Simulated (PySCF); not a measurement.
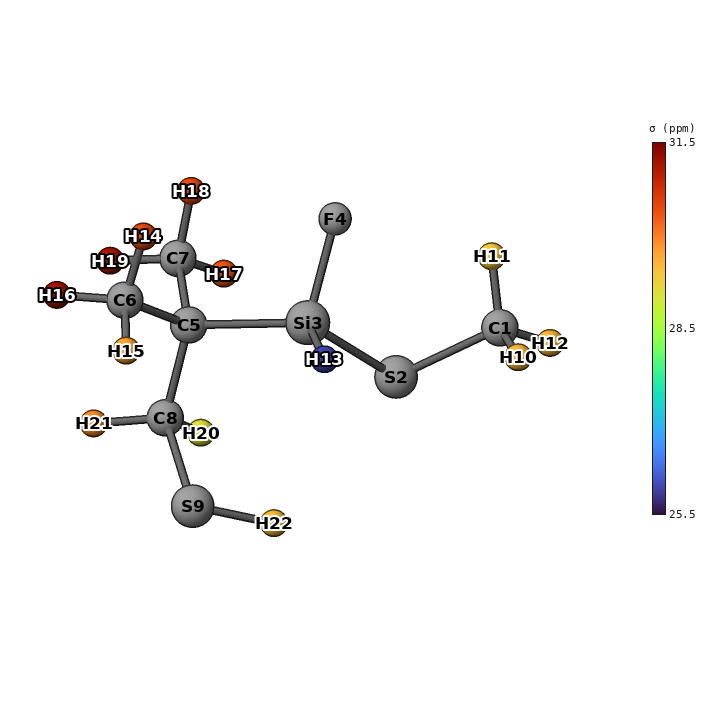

Atoms are coloured by their isotropic NMR shieldings (H only, the others grey). Computed geometry: GFN2-xTB optimisation. No frequency run is at hand to confirm it as a minimum. Level of theory: GIAO PBE0/pcSseg-1 NMR shielding, non-relativistic, gas phase (PySCF 2.14.0).

Give the isotropic NMR shieldings of the H atoms atom by atom.

```json
{"atom": "H10", "σ (ppm)": "29.55"}
{"atom": "H11", "σ (ppm)": "29.34"}
{"atom": "H12", "σ (ppm)": "29.60"}
{"atom": "H13", "σ (ppm)": "25.94"}
{"atom": "H14", "σ (ppm)": "30.42"}
{"atom": "H15", "σ (ppm)": "29.70"}
{"atom": "H16", "σ (ppm)": "31.16"}
{"atom": "H17", "σ (ppm)": "30.34"}
{"atom": "H18", "σ (ppm)": "30.42"}
{"atom": "H19", "σ (ppm)": "31.11"}
{"atom": "H20", "σ (ppm)": "29.06"}
{"atom": "H21", "σ (ppm)": "29.92"}
{"atom": "H22", "σ (ppm)": "29.47"}
```

The geometry is semi-empirical. Around Si such bond lengths and angles can be off by a tenth of an ångström or more and by several degrees, and values that hang on the shape move with them.

Time and hardware: the PBE0/pcSseg-1 NMR shielding run behind this (22 atoms in its input) took 92 s of wall time on one thread of Arm Neoverse N1, with a peak memory of 1 GiB. The host was shared, so the time is rough.
